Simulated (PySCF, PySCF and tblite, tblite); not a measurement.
# C₆H₁₁Br: conformers and averaged spectra, part 2 of 2

PySCF and tblite. Atoms count from 0.

### Step 9. Couplings, conformer 1: B3LYP/pcSseg-1+pcJ-1

What the job is given:

```
{"job": {"xc": "B3LYP", "basis": {"default": "pcSseg-1", "H": "pcJ-1"}, "nuclei": ["H", "F", "P", "Si", "B"], "kind": "j"}, "charge": 0, "multiplicity": 1}
Br     3.085609     1.001884     0.421776
C      1.237786     0.360989     0.567816
C      0.272788     1.422522     0.070145
C     -1.167392     0.921367     0.173237
C     -1.354536    -0.400072    -0.563835
C     -0.364817    -1.449781    -0.070945
C      1.077194    -0.953891    -0.174550
H      1.098631     0.202641     1.648320
H      0.514590     1.654171    -0.981583
H      0.407728     2.353887     0.640809
H     -1.854268     1.687967    -0.219773
H     -1.431183     0.786405     1.237776
H     -2.388655    -0.762131    -0.446867
H     -1.201671    -0.236880    -1.645935
H     -0.590147    -1.698484     0.981888
H     -0.474749    -2.387185    -0.639351
H      1.343883    -0.795890    -1.233880
H      1.780454    -1.701203     0.223298
```

The program printed:

```text
coarse grid: 65608 points
cycle   1  E = -2809.1289524967  dE = -6.040e-01  |g| = 8.171e-01  |ddm| = 3.361e+00
cycle   2  E = -2809.1081421475  dE =  2.081e-02  |g| = 6.357e-01  |ddm| = 8.081e-01
cycle   3  E = -2809.1741029022  dE = -6.596e-02  |g| = 2.163e-01  |ddm| = 6.580e-01
cycle   4  E = -2809.1855316597  dE = -1.143e-02  |g| = 4.251e-02  |ddm| = 2.548e-01
cycle   5  E = -2809.1858880799  dE = -3.564e-04  |g| = 2.004e-02  |ddm| = 5.819e-02
cycle   6  E = -2809.1859827891  dE = -9.471e-05  |g| = 1.525e-03  |ddm| = 1.761e-02
cycle   7  E = -2809.1859830440  dE = -2.549e-07  |g| = 7.630e-04  |ddm| = 1.756e-03
final grid: 139416 points
cycle   8  E = -2809.1859220306  dE = -3.679e-08  |g| = 9.332e-04  |ddm| = 2.584e-03
cycle   9  E = -2809.1859219365  dE =  9.409e-08  |g| = 1.149e-03  |ddm| = 1.666e-03
cycle  10  E = -2809.1859222120  dE = -2.755e-07  |g| = 9.763e-05  |ddm| = 9.182e-04
cycle  11  E = -2809.1859222143  dE = -2.329e-09  |g| = 1.624e-05  |ddm| = 9.749e-05
cycle  12  E = -2809.1859222144  dE = -6.639e-11  |g| = 6.005e-06  |ddm| = 2.802e-05
converged SCF energy = -2809.1859222144

Indirect spin-spin couplings (Hz)
  i      j    bonds     total        FC       PSO       DSO        SD
  7 H    8 H    3     13.319    13.403     2.083    -2.167         -
  7 H    9 H    3      5.108     4.604    -0.113     0.617         -
  7 H   10 H    4     -0.387    -0.394     1.179    -1.172         -
  7 H   11 H    4      0.251    -0.290    -1.333     1.875         -
  7 H   14 H    4      0.253    -0.289    -1.333     1.875         -
  7 H   15 H    4     -0.387    -0.394     1.179    -1.172         -
  7 H   16 H    3     13.318    13.401     2.083    -2.166         -
  7 H   17 H    3      5.107     4.603    -0.113     0.617         -
  8 H    9 H    2    -14.185   -14.685     1.689    -1.189         -
  8 H   10 H    3      4.553     4.407     0.052     0.094         -
  8 H   11 H    3     14.724    14.913     2.171    -2.360         -
  8 H   12 H    4     -0.408    -0.317     1.206    -1.297         -
  8 H   16 H    4      0.209    -0.375    -1.430     2.014         -
  8 H   17 H    4     -0.435    -0.326     1.197    -1.306         -
  9 H   10 H    3      3.806     3.694     0.172    -0.060         -
  9 H   11 H    3      4.138     3.965     0.032     0.141         -
  9 H   12 H    4      1.357     1.460     1.428    -1.530         -
  9 H   13 H    4     -0.440    -0.360     1.200    -1.280         -
  9 H   15 H    5      0.185     0.377     1.431    -1.623         -
  9 H   16 H    4     -0.434    -0.326     1.197    -1.306         -
  9 H   17 H    4      1.950     2.211     1.457    -1.718         -
 10 H   11 H    2    -15.257   -15.331     1.843    -1.769         -
 10 H   12 H    3      3.147     3.201     0.263    -0.317         -
 10 H   13 H    3      4.240     4.232     0.094    -0.086         -
 10 H   14 H    4     -0.490    -0.322     1.238    -1.406         -
 10 H   15 H    4      2.207     2.376     1.463    -1.633         -
 10 H   17 H    5      0.184     0.376     1.431    -1.623         -
 11 H   12 H    3      4.237     4.233     0.097    -0.094         -
 11 H   13 H    3     14.376    14.694     2.225    -2.543         -
 11 H   15 H    4     -0.490    -0.322     1.238    -1.406         -
 12 H   13 H    2    -14.911   -14.952     1.867    -1.827         -
 12 H   14 H    3      4.238     4.234     0.097    -0.094         -
 12 H   15 H    3      3.147     3.201     0.264    -0.318         -
 12 H   16 H    4     -0.409    -0.317     1.206    -1.297         -
 12 H   17 H    4      1.357     1.460     1.428    -1.531         -
 13 H   14 H    3     14.379    14.697     2.225    -2.543         -
 13 H   15 H    3      4.241     4.234     0.094    -0.087         -
 13 H   17 H    4     -0.441    -0.360     1.200    -1.280         -
 14 H   15 H    2    -15.264   -15.338     1.843    -1.769         -
 14 H   16 H    3     14.722    14.911     2.171    -2.360         -
 14 H   17 H    3      4.135     3.962     0.032     0.141         -
 15 H   16 H    3      4.555     4.409     0.052     0.094         -
 15 H   17 H    3      3.806     3.695     0.172    -0.060         -
 16 H   17 H    2    -14.175   -14.675     1.690    -1.190         -
```

Run time: 64 s. Hardware: 1 thread of Arm Neoverse V1, shared host; peak memory 1.2 GiB.

Key values: HOMO -7.38 eV, LUMO -0.04 eV; dipole 2.38 D.

### Step 10. Couplings, conformer 2: B3LYP/pcSseg-1+pcJ-1

What the job is given:

```
{"job": {"xc": "B3LYP", "basis": {"default": "pcSseg-1", "H": "pcJ-1"}, "nuclei": ["H", "F", "P", "Si", "B"], "kind": "j"}, "charge": 0, "multiplicity": 1}
Br     1.764240     0.808020    -1.932668
C      1.268837     0.720487    -0.020775
C     -0.042238     1.454901     0.211008
C     -1.242113     0.713105    -0.366177
C     -1.301941    -0.726588     0.135374
C      0.000417    -1.470021    -0.145404
C      1.200316    -0.729245     0.432906
H      2.100751     1.243602     0.468497
H      0.022082     2.479820    -0.184647
H     -0.160097     1.545341     1.307500
H     -1.168330     0.717101    -1.466970
H     -2.168831     1.251456    -0.111446
H     -1.492560    -0.725012     1.224648
H     -2.150866    -1.256383    -0.325766
H     -0.039144    -2.491011     0.266382
H      0.137450    -1.575065    -1.235134
H      2.142199    -1.246219     0.194658
H      1.121068    -0.707971     1.536359
```

The program printed:

```text
coarse grid: 65608 points
cycle   1  E = -2809.1262250585  dE = -6.054e-01  |g| = 8.196e-01  |ddm| = 3.317e+00
cycle   2  E = -2809.1059852217  dE =  2.024e-02  |g| = 6.351e-01  |ddm| = 8.450e-01
cycle   3  E = -2809.1742627226  dE = -6.828e-02  |g| = 2.105e-01  |ddm| = 6.530e-01
cycle   4  E = -2809.1849999923  dE = -1.074e-02  |g| = 3.967e-02  |ddm| = 2.304e-01
cycle   5  E = -2809.1852717721  dE = -2.718e-04  |g| = 1.878e-02  |ddm| = 5.211e-02
cycle   6  E = -2809.1853581209  dE = -8.635e-05  |g| = 1.991e-03  |ddm| = 1.708e-02
cycle   7  E = -2809.1853586865  dE = -5.656e-07  |g| = 6.516e-04  |ddm| = 2.496e-03
final grid: 139416 points
cycle   8  E = -2809.1853209549  dE = -8.403e-08  |g| = 8.153e-04  |ddm| = 2.988e-03
cycle   9  E = -2809.1853208936  dE =  6.127e-08  |g| = 1.017e-03  |ddm| = 1.804e-03
cycle  10  E = -2809.1853210718  dE = -1.782e-07  |g| = 8.976e-05  |ddm| = 9.666e-04
cycle  11  E = -2809.1853210738  dE = -1.953e-09  |g| = 1.996e-05  |ddm| = 9.342e-05
cycle  12  E = -2809.1853210739  dE = -9.322e-11  |g| = 5.538e-06  |ddm| = 2.784e-05
converged SCF energy = -2809.1853210739

Indirect spin-spin couplings (Hz)
  i      j    bonds     total        FC       PSO       DSO        SD
  7 H    8 H    3      3.912     3.457     0.040     0.416         -
  7 H    9 H    3      4.004     3.566    -0.152     0.590         -
  7 H   10 H    4     -0.897    -0.639     1.250    -1.508         -
  7 H   11 H    4      0.936     1.028     1.400    -1.492         -
  7 H   12 H    5      0.162     0.180     0.779    -0.797         -
  7 H   13 H    5      0.511     0.730     1.421    -1.640         -
  7 H   14 H    4      0.939     1.032     1.400    -1.493         -
  7 H   15 H    4     -0.896    -0.638     1.250    -1.508         -
  7 H   16 H    3      3.918     3.462     0.039     0.417         -
  7 H   17 H    3      3.994     3.556    -0.151     0.589         -
  8 H    9 H    2    -15.694   -16.023     1.738    -1.410         -
  8 H   10 H    3      4.322     3.963    -0.066     0.425         -
  8 H   11 H    3      3.535     3.378     0.167    -0.010         -
  8 H   12 H    4     -0.441    -0.365     1.201    -1.276         -
  8 H   13 H    4      1.601     1.708     1.429    -1.536         -
  8 H   14 H    5      0.383     0.611     1.444    -1.672         -
  8 H   16 H    4      2.159     2.434     1.457    -1.732         -
  9 H   10 H    3     14.179    14.330     2.149    -2.300         -
  9 H   11 H    3      4.447     4.356     0.047     0.044         -
  9 H   13 H    4     -0.453    -0.320     1.220    -1.353         -
  9 H   17 H    4      0.608     0.247    -1.326     1.687         -
 10 H   11 H    2    -14.999   -15.276     1.782    -1.505         -
 10 H   12 H    3     14.738    14.931     2.170    -2.363         -
 10 H   13 H    3      4.457     4.284     0.020     0.153         -
 10 H   14 H    4     -0.470    -0.394     1.200    -1.275         -
 10 H   15 H    4      0.216    -0.330    -1.359     1.905         -
 11 H   12 H    3      4.319     4.280     0.066    -0.027         -
 11 H   13 H    3      3.343     3.348     0.237    -0.241         -
 11 H   14 H    4      1.398     1.546     1.445    -1.594         -
 11 H   15 H    4     -0.468    -0.393     1.200    -1.275         -
 11 H   16 H    5      0.382     0.609     1.444    -1.671         -
 12 H   13 H    2    -14.823   -14.902     1.836    -1.757         -
 12 H   14 H    3      4.313     4.274     0.067    -0.028         -
 12 H   15 H    3     14.743    14.936     2.170    -2.363         -
 12 H   16 H    4     -0.438    -0.363     1.200    -1.275         -
 13 H   14 H    3      3.351     3.355     0.236    -0.240         -
 13 H   15 H    3      4.447     4.273     0.021     0.152         -
 13 H   16 H    4      1.605     1.711     1.430    -1.536         -
 13 H   17 H    4     -0.449    -0.316     1.219    -1.353         -
 14 H   15 H    2    -14.987   -15.264     1.782    -1.505         -
 14 H   16 H    3      3.549     3.392     0.166    -0.008         -
 14 H   17 H    3      4.428     4.338     0.049     0.041         -
 15 H   16 H    3      4.307     3.948    -0.064     0.423         -
 15 H   17 H    3     14.178    14.329     2.149    -2.300         -
 16 H   17 H    2    -15.698   -16.026     1.737    -1.409         -
```

Run time: 64 s. Hardware: 1 thread of Arm Neoverse V1, shared host; peak memory 1.2 GiB.

In short: HOMO -7.33 eV, LUMO 0.01 eV; dipole 2.10 D.

### Step 11. Averages: properties at PBE0/pcSseg-1

What the job is given:

```
{"job": {"study": "conf", "smiles": "BrC1CCCCC1", "search": {"seed": 9298, "n_embed": 90, "ff_keep": 14, "window": 4.0, "nmax": 5, "temps": [150, 200, 250, 298.15, 400], "t_ref": 298.15, "order": 0.0005, "geom": true}, "level": {"nmr": {"xc": "PBE0", "basis": "pcSseg-1"}, "sp": {"xc": "PBE0", "basis": "def2-TZVP"}, "j": {"xc": "B3LYP", "basis": {"default": "pcSseg-1", "H": "pcJ-1"}, "nuclei": ["H", "F", "P", "Si", "B"], "top": 4}}, "kind": "conf"}, "charge": 0, "multiplicity": 1}
Br     3.085609     1.001884     0.421776
C      1.237786     0.360989     0.567816
C      0.272788     1.422522     0.070145
C     -1.167392     0.921367     0.173237
C     -1.354536    -0.400072    -0.563835
C     -0.364817    -1.449781    -0.070945
C      1.077194    -0.953891    -0.174550
H      1.098631     0.202641     1.648320
H      0.514590     1.654171    -0.981583
H      0.407728     2.353887     0.640809
H     -1.854268     1.687967    -0.219773
H     -1.431183     0.786405     1.237776
H     -2.388655    -0.762131    -0.446867
H     -1.201671    -0.236880    -1.645935
H     -0.590147    -1.698484     0.981888
H     -0.474749    -2.387185    -0.639351
H      1.343883    -0.795890    -1.233880
H      1.780454    -1.701203     0.223298
```

The program printed:

```text
conformer  sym    E(xTB)   E(DFT)   G(298.15 K)  weight  dipole/D
    1     Cs      0.000    0.000    0.000   0.6830    2.585
    2     Cs      0.331    0.255    0.455   0.3170    2.283

mean shielding (ppm) by class
class atoms           150 K      200 K      250 K   298.15 K      400 K
  0 Br 0           2131.462   2136.453   2139.361   2141.153   2143.382
  1 C  1            122.738    122.659    122.614    122.585     122.55
  2 C  2,6          144.282    144.423    144.505    144.555    144.618
  3 C  3,5          156.342    156.646    156.823    156.932    157.068
  4 C  4            157.029    156.987    156.963    156.948    156.929
  5 H  7             27.509     27.477     27.459     27.447     27.433
  6 H  8,16          29.693     29.676     29.667     29.661     29.654
  7 H  9,17          29.331     29.349      29.36     29.367     29.375
  8 H  10,15         29.519     29.505     29.496     29.491     29.485
  9 H  11,14          30.03     30.027     30.025     30.023     30.022
 10 H  12            29.896     29.911     29.919     29.925     29.931
 11 H  13            30.051      30.03     30.018      30.01       30.0
```

The search (ETKDG and KDG, MMFF94s, GFN2-xTB) embedded 90 structures, kept 5 distinct ones after the force field and 5 after xTB; 2 were carried on (window 4.0 kcal/mol at the search's own energies). Energies: PBE0/def2-TZVP with D3(BJ).

The conformers at 298 K:

| no. | group | mirror pair | ΔE xTB | ΔE DFT | ΔG | weight (%) | μ (D) | A, B, C (GHz) |
| --- | --- | --- | --- | --- | --- | --- | --- | --- |
| 1 | Cs | no | 0.00 | 0.00 | 0.00 | 68.3 | 2.58 | 4.31, 0.89, 0.78 |
| 2 | Cs | no | 0.33 | 0.26 | 0.46 | 31.7 | 2.28 | 3.09, 1.17, 1.07 |

Energies in kcal/mol. ΔG holds xTB vibrations and rotation, symmetry numbers and mirror pairs.

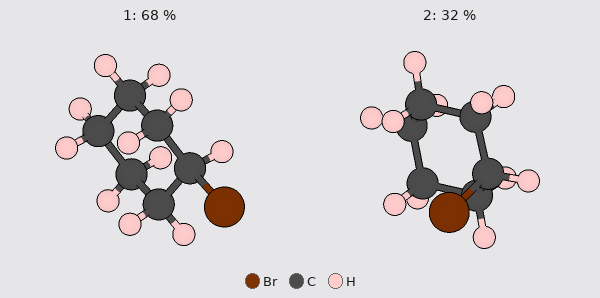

The conformers with their weights.

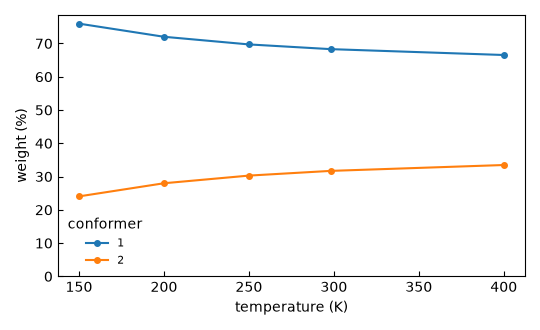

Weights against temperature.

How the weights hang on the way they are made:

| scheme | 1 | 2 | mean μ (D) |
| --- | --- | --- | --- |
| DFT free energy | 68 | 32 | 2.49 |
| DFT energy, symmetry counted | 61 | 39 | 2.47 |
| DFT energy alone | 61 | 39 | 2.47 |
| xTB energy, symmetry counted | 64 | 36 | 2.48 |
| xTB free energy | 71 | 29 | 2.50 |
| lowest conformer only | 100 | 0 | 2.58 |
| equal weights | 50 | 50 | 2.43 |

Shifts against references run at the same level (1H TMS 31.27, 13C TMS 184.4, 79Br HBr 2584 ppm of shielding), by class of atoms, at 298 K:

| atoms | environment | no. 1 | no. 2 | average |
| --- | --- | --- | --- | --- |
| C1 | sp3 CH bonded to Br | 61.2 | 63.2 | 61.8 |
| C2, C6 | sp3 CH2 in a ring | 41.0 | 37.4 | 39.9 |
| C3, C5 | sp3 CH2 in a ring | 29.9 | 22.2 | 27.5 |
| C4 | sp3 CH2 in a ring | 27.1 | 28.2 | 27.5 |
| H7 | hydrogen on an sp3 CH bonded to Br | 3.56 | 4.38 | 3.82 |
| H9, H17 | hydrogen on an sp3 CH2 in a ring | 2.05 | 1.58 | 1.90 |
| H10, H15 | hydrogen on an sp3 CH2 in a ring | 1.66 | 2.02 | 1.78 |
| H8, H16 | hydrogen on an sp3 CH2 in a ring | 1.47 | 1.89 | 1.61 |
| H12 | hydrogen on an sp3 CH2 in a ring | 1.46 | 1.09 | 1.34 |
| H13 | hydrogen on an sp3 CH2 in a ring | 1.09 | 1.62 | 1.26 |
| H11, H14 | hydrogen on an sp3 CH2 in a ring | 1.21 | 1.31 | 1.24 |
| Br0 | bromine bonded to C | 483 | 357 | 443 |

Couplings (Hz, B3LYP/pcSseg-1+pcJ-1; one pair named for each class), from conformers that hold 100 % of the weight:

| pair | bonds | no. 1 | no. 2 | average |
| --- | --- | --- | --- | --- |
| H10–H11 | 2 | -15.3 | -15.0 | -15.2 |
| H12–H13 | 2 | -14.9 | -14.8 | -14.9 |
| H8–H9 | 2 | -14.2 | -15.7 | -14.7 |
| H8–H11 | 3 | 14.7 | 3.5 | 11.2 |
| H11–H13 | 3 | 14.4 | 3.4 | 10.9 |
| H7–H8 | 3 | 13.3 | 3.9 | 10.3 |
| H9–H10 | 3 | 3.8 | 14.2 | 7.1 |
| H10–H12 | 3 | 3.1 | 14.7 | 6.8 |
| H7–H9 | 3 | 5.1 | 4.0 | 4.8 |
| H8–H10 | 3 | 4.5 | 4.3 | 4.5 |
| H10–H13 | 3 | 4.2 | 4.5 | 4.3 |
| H10–H15 | 4 | 2.2 | 0.2 | 1.6 |
| H9–H17 | 4 | 1.9 | 0.6 | 1.5 |
| H9–H12 | 4 | 1.4 | 0.0 | 0.9 |
| H8–H16 | 4 | 0.2 | 2.2 | 0.8 |
| H7–H10 | 4 | -0.4 | -0.9 | -0.6 |
| H8–H13 | 4 | 0.0 | 1.6 | 0.5 |

Effective distances for nuclear Overhauser effects, ⟨r⁻⁶⟩^(−1/6) over all pairs of two classes (Å): H12···H13 1.77; H8···H9 1.98; H10···H11 1.98; H7···H9 2.46; H10···H13 2.48; H11···H12 2.48; H10···H12 2.62; H8···H10 2.77.

### Step 12. What came out

The summary covers parts 1 to 2.

| quantity | value |
| --- | --- |
| conformers | 2; the first in weight is no. 1 (Cs), 68 % at 298 K |
| root-mean-square dipole | 2.49 D |
| averaged 13C shifts (PBE0/pcSseg-1) | 61.8, 39.9, 27.5, 27.5 ppm |
| averaged 1H shifts (PBE0/pcSseg-1) | 3.82, 1.90, 1.78, 1.61, 1.34, 1.26, 1.24 ppm |

**Reading.** At 298 K conformer 1 holds 68 % of the ensemble (76 % at 150 K, 67 % at 400 K). Among conformers over 5 %, H7 differs by 0.81 ppm, while the average moves by 0.08 ppm from 150 to 400 K. Among vicinal couplings, H10–H12 differs most between the conformers listed (3.1 for no. 1, 14.7 for no. 2; average 6.8 Hz). Spin-orbit coupling is left out, which matters at and beside the heavy atoms.
